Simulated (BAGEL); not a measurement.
# One shape, several levels: NH (imidogen)

Wanted: a comparison of 5 runs (UHF/STO-3G, UHF/3-21G, UHF/def2-SVP, UHF/6-31+G*, UHF/pcseg-2) of NH (imidogen). 

The results are computed with BAGEL 1.2.2.

5 further runs of the same task are left out: 1 that didn't finish, 4 set aside as unsound or not needed.

## 1. Starting point

NH has 2 atoms, charge 0, and is taken as a triplet. As SMILES, `[NH]`. The bond length is the measured one.

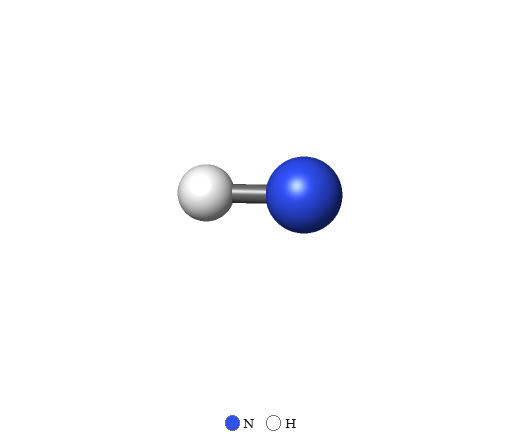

The structure, seen from a chosen angle (nitrogen blue, hydrogen white).

## 2. A single-point energy at UHF/STO-3G (density fitting with qzvpp-jkfit) (run 1)

Contents of hf.json:

```json
{ "bagel": [

{
  "title": "molecule",
  "basis": "sto-3g",
  "df_basis": "qzvpp-jkfit",
  "angstrom": true,
  "geometry": [
    { "atom": "N", "xyz": [       0.000000,       0.000000,       0.000000 ] },
    { "atom": "H", "xyz": [       0.000000,       0.000000,       1.036210 ] }
  ]
},

{ "title": "uhf", "nopen": 2 },

{ "title": "print", "file": "orbitals.molden", "orbitals": true }

]}
```

The run is started by

```
$ BAGEL_NUM_THREADS=1 BAGEL hf.json > hf.out
```

What it wrote:

```text
* using 1 threads per process

  ===============================================================
  ===============================================================

  *** Geometry ***

  { "atom" : "N", "xyz" : [      0.000000,      0.000000,      0.000000 ] },
  { "atom" : "H", "xyz" : [      0.000000,      0.000000,      1.958153 ] },

  Number of auxiliary basis functions:       95

  Since a DF basis is specified, we compute 2- and 3-index integrals:
    o Being stored without compression. Storage requirement is 0.000 GB

  Number of basis functions:        6
  Number of electrons      :        8

    * METHOD: MOLECULE                             0.01

  *** Open-shell HF ***

  === Nuclear Repulsion ===
     3.5747970727

      * DIIS with orbital gradients will be used.

  === UHF iteration (sto-3g) ===
      0        -54.25544245          0.02558243           0.00
      1        -54.26090867          0.00253570           0.00
      2        -54.26166152          0.00026983           0.00
      3        -54.26189304          0.00014012           0.00
      4        -54.26196163          0.00010701           0.00
      5        -54.26201201          0.00005147           0.00
      6        -54.26197820          0.00016086           0.00
      7        -54.26202148          0.00000215           0.00
      8        -54.26202155          0.00000038           0.00
      9        -54.26202155          0.00000008           0.00
     10        -54.26202155          0.00000000           0.00
    * SCF iteration converged.

    * S^2 (UHF) is 2.0118

    * Permanent dipole moment:
           (   -0.000000,    -0.000000,    -0.518397) a.u.

    * METHOD: UHF                                  0.02

    * METHOD: PRINT                                0.00

  ===============================================================
```

It took 0.2 s on 1 thread of Arm Neoverse V2, shared host.

## 3. A single-point energy at UHF/3-21G (density fitting with qzvpp-jkfit) (run 2)

Contents of calc.json:

```json
{ "bagel" : [

{
  "title" : "molecule",
  "basis" : "3-21g",
  "df_basis" : "qzvpp-jkfit",
  "angstrom" : "true",
  "geometry" : [
    { "atom" : "N", "xyz" : [       0.000000,       0.000000,       0.000000 ] },
    { "atom" : "H", "xyz" : [       0.000000,       0.000000,       1.036210 ] }
  ]
},

{
  "title" : "uhf",
  "nopen" : 2
},

{
  "title" : "print",
  "file" : "orbitals.molden",
  "orbitals" : "true"
}

]}
```

The run is started by

```
$ BAGEL_NUM_THREADS=1 BAGEL calc.json > calc.out
```

What it wrote:

```text
* using 1 threads per process

  ===============================================================
  ===============================================================

  *** Geometry ***

  { "atom" : "N", "xyz" : [      0.000000,      0.000000,      0.000000 ] },
  { "atom" : "H", "xyz" : [      0.000000,      0.000000,      1.958153 ] },

  Number of auxiliary basis functions:       95

  Since a DF basis is specified, we compute 2- and 3-index integrals:
    o Being stored without compression. Storage requirement is 0.000 GB

  Number of basis functions:       11
  Number of electrons      :        8

    * METHOD: MOLECULE                             0.01

  *** Open-shell HF ***

  === Nuclear Repulsion ===
     3.5747970727

      * DIIS with orbital gradients will be used.

  === UHF iteration (3-21g) ===
      0        -54.64388192          0.05012061           0.00
      1        -54.65722606          0.00803249           0.00
      2        -54.65861320          0.00388918           0.00
      3        -54.65897285          0.00096100           0.00
      4        -54.65909174          0.00021649           0.00
      5        -54.65912737          0.00005166           0.00
      6        -54.65914190          0.00002142           0.00
      7        -54.65914497          0.00000569           0.00
      8        -54.65914516          0.00000015           0.00
      9        -54.65914516          0.00000004           0.00
     10        -54.65914516          0.00000002           0.00
     11        -54.65914516          0.00000001           0.00
    * SCF iteration converged.

    * S^2 (UHF) is 2.0118

    * Permanent dipole moment:
           (   -0.000000,    -0.000000,    -0.703409) a.u.

    * METHOD: UHF                                  0.02

    * METHOD: PRINT                                0.00

  ===============================================================
```

Run time: 0.2 s. Hardware: 1 thread of Arm Neoverse V2, shared host.

Run 3 isn't shown in full; the table further down has it.

## 4. A single-point energy at UHF/6-31+G(d) (density fitting with qzvpp-jkfit, spherical functions) (run 4)

Contents of calc.json:

```json
{ "bagel" : [

{
  "title" : "molecule",
  "basis" : "6-31+gs.json",
  "df_basis" : "qzvpp-jkfit",
  "angstrom" : true,
  "geometry" : [
    { "atom" : "N", "xyz" : [       0.000000,       0.000000,       0.000000 ] },
    { "atom" : "H", "xyz" : [       0.000000,       0.000000,       1.036210 ] }
  ]
},

{ "title" : "uhf", "nopen" : 2 },

{ "title" : "print", "file" : "orbitals.molden", "orbitals" : true }

]}
```

The basis set 6-31+G* is read from a file made from the Basis Set Exchange's data (not shown).

The run is started by

```
$ BAGEL_NUM_THREADS=1 BAGEL calc.json > calc.out
```

What it wrote:

```text
* using 1 threads per process

  ===============================================================
  ===============================================================

  *** Geometry ***

  { "atom" : "N", "xyz" : [      0.000000,      0.000000,      0.000000 ] },
  { "atom" : "H", "xyz" : [      0.000000,      0.000000,      1.958153 ] },

  Number of auxiliary basis functions:       95

  Since a DF basis is specified, we compute 2- and 3-index integrals:
    o Being stored without compression. Storage requirement is 0.000 GB

  Number of basis functions:       20
  Number of electrons      :        8

    * METHOD: MOLECULE                             0.01

  *** Open-shell HF ***

  === Nuclear Repulsion ===
     3.5747970727

      * DIIS with orbital gradients will be used.

  === UHF iteration (6-31+gs.json) ===
      0        -54.93633211          0.04074629           0.00
      1        -54.95734213          0.00791240           0.00
      2        -54.96002167          0.00377842           0.00
      3        -54.96065145          0.00115592           0.00
      4        -54.96082310          0.00037500           0.00
      5        -54.96086178          0.00004408           0.00
      6        -54.96086776          0.00001405           0.00
      7        -54.96086961          0.00000836           0.00
      8        -54.96087044          0.00000234           0.00
      9        -54.96087048          0.00000049           0.00
     10        -54.96087048          0.00000015           0.00
     11        -54.96087048          0.00000005           0.00
     12        -54.96087048          0.00000001           0.00
     13        -54.96087048          0.00000000           0.00
    * SCF iteration converged.

    * S^2 (UHF) is 2.0157

    * Permanent dipole moment:
           (   -0.000000,    -0.000000,    -0.718647) a.u.

    * METHOD: UHF                                  0.03

    * METHOD: PRINT                                0.00

  ===============================================================
```

Run time: 0.2 s. Hardware: 1 thread of Arm Neoverse V2, shared host.

## 5. A single-point energy at UHF/pcseg-2 (density fitting with qzvpp-jkfit) (run 5)

Contents of hf.json:

```json
{ "bagel" : [

{
  "title" : "molecule",
  "basis" : "pcseg-2.json",
  "df_basis" : "qzvpp-jkfit",
  "angstrom" : true,
  "geometry" : [
    { "atom" : "N", "xyz" : [    0.000000,    0.000000,    0.000000 ] },
    { "atom" : "H", "xyz" : [    0.000000,    0.000000,    1.036210 ] }
  ]
},
{
  "title" : "uhf",
  "nopen" : 2
},
{
  "title" : "print",
  "file" : "orbitals.molden",
  "orbitals" : true
}

]}
```

The basis set pcseg-2 is read from a file made from the Basis Set Exchange's data (not shown).

The run is started by

```
$ BAGEL_NUM_THREADS=1 BAGEL hf.json > hf.out
```

What it wrote:

```text
* using 1 threads per process

  ===============================================================
  ===============================================================

  *** Geometry ***

  { "atom" : "N", "xyz" : [      0.000000,      0.000000,      0.000000 ] },
  { "atom" : "H", "xyz" : [      0.000000,      0.000000,      1.958153 ] },

  Number of auxiliary basis functions:       95

  Since a DF basis is specified, we compute 2- and 3-index integrals:
    o Being stored without compression. Storage requirement is 0.001 GB

  Number of basis functions:       44
  Number of electrons      :        8

    * METHOD: MOLECULE                             0.01

  *** Open-shell HF ***

  === Nuclear Repulsion ===
     3.5747970727

      * DIIS with orbital gradients will be used.

  === UHF iteration (pcseg-2.json) ===
      0        -54.95888043          0.01924173           0.00
      1        -54.97667163          0.00513837           0.00
      2        -54.97935555          0.00233104           0.00
      3        -54.98009127          0.00046628           0.00
      4        -54.98016385          0.00023947           0.00
      5        -54.98019516          0.00003149           0.00
      6        -54.98019960          0.00001172           0.00
      7        -54.98020138          0.00000599           0.00
      8        -54.98020196          0.00000119           0.00
      9        -54.98020196          0.00000039           0.00
     10        -54.98020196          0.00000013           0.00
     11        -54.98020196          0.00000005           0.00
     12        -54.98020196          0.00000001           0.00
     13        -54.98020196          0.00000000           0.00
    * SCF iteration converged.

    * S^2 (UHF) is 2.0160

    * Permanent dipole moment:
           (   -0.000000,    -0.000000,    -0.667022) a.u.

    * METHOD: UHF                                  0.04

    * METHOD: PRINT                                0.00

  ===============================================================
```

Wall time 0.22 s (1 thread of Arm Neoverse V2, shared host).

## 6. The series

```tsv
run	level	energy (Eh)	dipole moment (D)	⟨S²⟩	wall time
1	UHF/STO-3G (density fitting with qzvpp-jkfit)	-54.262022	1.32	2.012	0.2 s
2	UHF/3-21G (density fitting with qzvpp-jkfit)	-54.659145	1.79	2.012	0.2 s
3	UHF/def2-SVP (density fitting with qzvpp-jkfit)	-54.914543	1.73	2.014	0.22 s
4	UHF/6-31+G* (density fitting with qzvpp-jkfit, spherical functions)	-54.960870	1.83	2.016	0.2 s
5	UHF/pcseg-2 (density fitting with qzvpp-jkfit)	-54.980202	1.70	2.016	0.22 s
```

## 7. What came out

| quantity | value |
| --- | --- |
| run 5: total energy | -54.98020 Eh |
| run 5: dipole moment | 1.70 D |
| run 5: ⟨S²⟩ | 2.016 |

The dipole moment (its size) runs from 1.32 D (UHF/STO-3G) to 1.83 D (UHF/6-31+G*). In run 1 the basis is minimal, so the values are rough. All runs together took 1 s, the longest 0.22 s.
